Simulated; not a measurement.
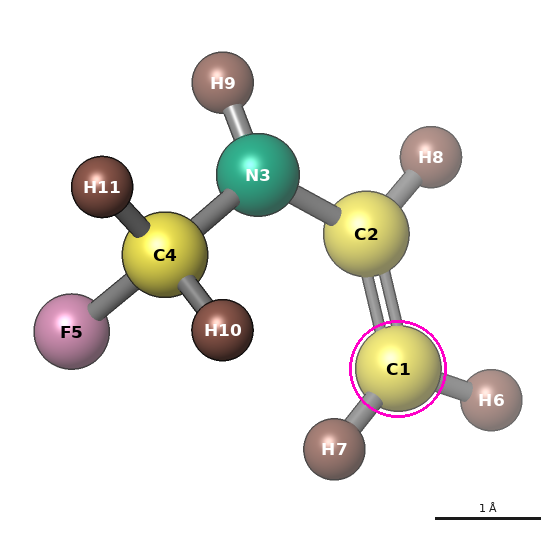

Orthographic view. Depth is shown by fading: the farther an atom, the more it takes the colour of the background. Computed geometry: PBE0-D4/def2-TZVP optimisation. No frequency run is at hand to confirm it as a minimum.

Which atoms are bonded to the circled atom?

Answer. The circled atom is C1; it is bonded to C2, H6, H7.

Which two atoms are farthest apart in space?

Answer. H6 and H11, 5.05 Å.

What is the shortest path along bonds from the circled atom to H11?

Answer. C1–C2–N3–C4–H11, 4 bonds; through space the two are 3.99 Å apart.

Run time: the PBE0-D4/def2-TZVP relaxation behind this (11 atoms in its input) needed 19 s on 4 threads of Arm Neoverse V2. The host was shared with other jobs. The program was a development build.
